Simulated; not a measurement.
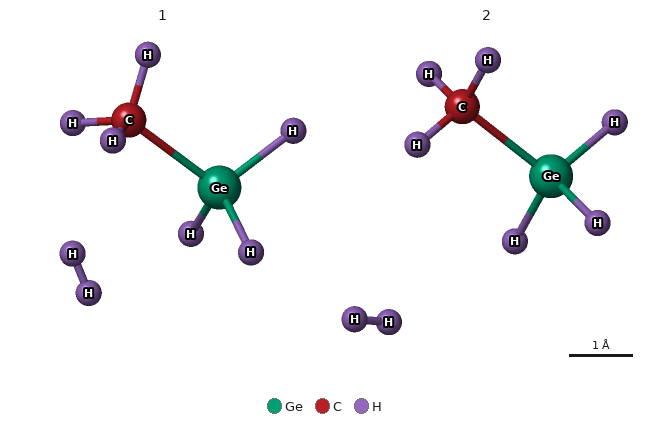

Two geometries of CH8Ge, drawn at one scale. One is the start of a relaxation, the other its converged end. The picture is a ball-and-stick view, seen at a tilt.

All numbers below come from RKS PBE0-D4/def2-mTZVP. (no spin polarisation; force threshold 0.03 eV/Å; at most 50 steps)

> Which geometry has the lower energy?

Structure 2 is the relaxed one. The run was meant to prepare an end point of a later path (reaction) calculation, from a guessed geometry; whether the relaxed structure still is that end point isn't judged here. The atom that moves furthest after the best rigid fit is an H atom (1.29 Å). Largest moves by element: H 1.29 Å, C 0.27 Å, Ge 0.22 Å. Near-neighbour distances that change, for instance: H–H 0.708 → 0.745 Å, C–Ge 1.961 → 1.954 Å. Among other motions, groups turn about C–Ge by about 55°. Over 19 accepted moves (21 points after the start) the energy falls by 5.10 kcal/mol. The largest force component goes from 1.2 to 0.0026 eV/Å. The line search rejected the trial steps at points 6, 17 of the run, counted from 0. The forces were under the threshold at step 10 (counted from 0), but the run went on from there. Cost: 63 s on 1 thread of Arm Neoverse V1 (shared host), peak memory 0.15 GiB.
